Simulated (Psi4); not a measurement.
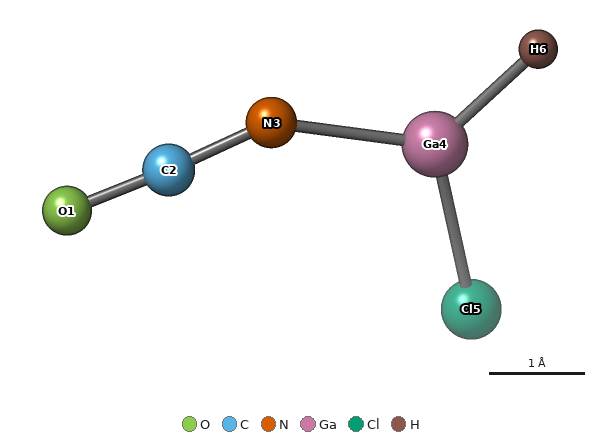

The input geometry (ball-and-stick view, seen at a tilt; atoms are numbered from 1 in the order of the input). Sticks mark near contacts. Bond lengths as drawn: Cl–Ga 2.13 Å, C–N 1.20 Å, C–O 1.16 Å, Ga–H 1.54 Å and Ga–N 1.82 Å.

## Run report: CHClGaNO (charge +1), single-point calculation

- system: CHClGaNO, charge +1, multiplicity 2
- method: DSD-PBEP86/6-31G*, UKS (Psi4 1.11)

The run did not end well. The geometry is that of the parent species in another charge or spin state. The geometry comes from this level: PBE0-D4/def2-TZVP.

### The input (input.json)
```
{
  "schema_name": "qcschema_input",
  "schema_version": 1,
  "molecule": {
    "schema_name": "qcschema_molecule",
    "schema_version": 2,
    "symbols": ["O", "C", "N", "Ga", "Cl", "H"],
    "geometry": [-1.32318623, -4.96355464, -1.31657219, -1.30731253, -2.80813302, -0.88363594, -1.43014473, -0.57579955, -0.46846311, 0.46959694, 2.12480805, 0.52099749, 4.3414568, 1.31260377, 1.28085637, -0.6706638, 4.78932189, 0.77988997],
    "molecular_charge": 1,
    "molecular_multiplicity": 2,
    "fix_symmetry": "c1",
    "fix_com": true,
    "fix_orientation": true
  },
  "driver": "energy",
  "model": {
    "method": "dsd-pbep86",
    "basis": "6-31G*"
  },
  "keywords": {
    "reference": "uks",
    "puream": true,
    "e_convergence": 1e-09,
    "d_convergence": 1e-08,
    "scf_type": "pk",
    "dft_radial_points": 99,
    "dft_spherical_points": 590,
    "num_frozen_docc": 17,
    "maxiter": 100,
    "soscf": true,
    "soscf_start_convergence": 0.001
  }
}
```

Run on 1 thread of Intel Xeon (Granite Rapids), 32 GiB of memory available, shared host.

Launched with:
```bash
psi4 --qcschema input.json -n 1 --memory 2200MB
```

### File result.json
```
{
 "driver": "energy",
 "model": {
  "method": "dsd-pbep86",
  "basis": "6-31G*"
 }
}
```

### What the run reported

```csv
quantity,value
outcome,stopped at the time limit
wall time,4.1 min
peak memory,1 GiB
```

The run was cut off by its time limit, so the output is incomplete.
